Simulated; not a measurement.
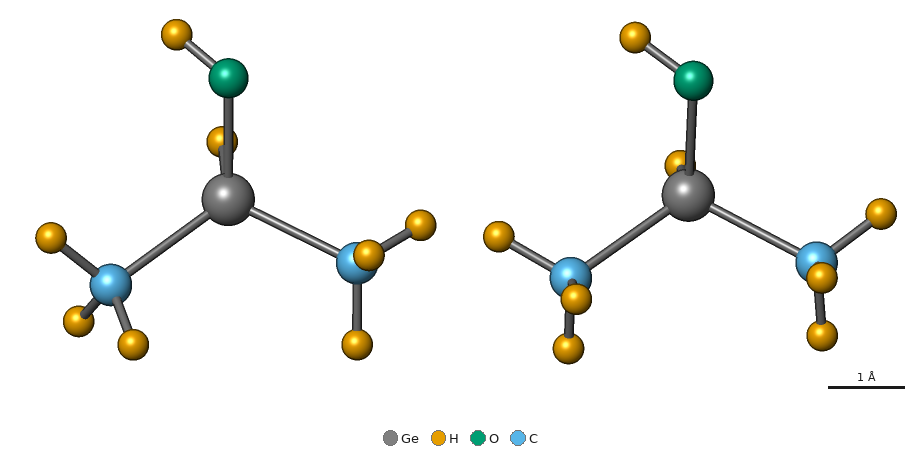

Two geometries of C$_{2}$H$_{8}$GeO, drawn at one scale. One is the start of a relaxation, the other its converged end. The picture is a ball-and-stick view, seen at a tilt.

Theory: RKS PBE/def2-SVP. Settings: no spin polarisation; force threshold 0.03 eV/Å; at most 50 steps.

Question: Which one is relaxed?

Answer: The right one is the relaxed one. The run was meant to prepare an end point of a later path (reaction) calculation, from a guessed geometry; whether the relaxed structure still is that end point isn't judged here. The energy falls by 0.433 eV in 11 accepted moves (14 points after the start). Largest force component: 1.5 eV/Å at the start, 0.017 eV/Å at the end. The line search rejected the trial steps at points 3, 8, 11 of the run, counted from 0. The largest move after the best rigid fit is that of an H atom, 0.75 Å. By element the largest moves are H 0.75 Å, O 0.20 Å, C 0.09 Å, Ge 0.07 Å. Among the contacts that change: Ge–O 1.776 → 1.813 Å, Ge–H 1.533 → 1.565 Å, H–O 0.970 → 0.974 Å. Bond angles that change, for instance: H–Ge–O 86.1° → 109.2°, H–Ge–C 116.4° → 109.9°, H–Ge–C 117.4° → 111.6°. Among other motions, groups turn about C–Ge by about 35°, C–Ge by about 20°.

Run time: the PBE/def2-SVP relaxation behind this (12 atoms in its input) took 15 s on 4 threads of Intel Xeon Platinum 8488C (Sapphire Rapids), with a peak memory of 0.18 GiB. Launch command: `dft run input.yaml --threads 4 --pin off --max-ram 5120MiB --backend cpu --events-out ev --progress --plain --runs-dir out`. The host was shared, and the program was a development build.
